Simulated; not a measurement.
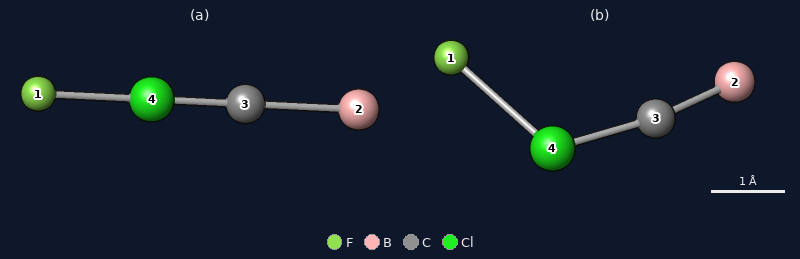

The structure of BCClF (multiplicity 2) before (left) and after (right) a relaxation, at one scale.

Style: ball-and-stick. Shown at a tilt.

It is one of the separated reactants of a reaction.

Level of theory: UKS PBE-D4/def2-SVP. Settings: force threshold 0.03 eV/Å; at most 250 steps.

### Summarise the run.

The run was cut off at its time limit before the relaxation converged, so the last structure is only a point on the way. The largest move after the best rigid fit is that of Cl4, 0.76 Å. Largest moves by element: Cl 0.76 Å, F 0.63 Å, B 0.53 Å, C 0.28 Å. Near-neighbour distances that change, for instance: F1–Cl4 1.620 → 1.896 Å, C3–Cl4 1.340 → 1.586 Å, B2–C3 1.618 → 1.381 Å. Bond angles that change, for instance: F1–Cl4–C3 180.0° → 116.0°, B2–C3–Cl4 180.0° → 168.2°. After 10 geometry steps the energy has fallen by 100.7 kcal/mol. Largest force component: 24 eV/Å at the start, 0.063 eV/Å at the end. The run took 7.7 min on 2 threads of Arm Neoverse N1 (shared host).
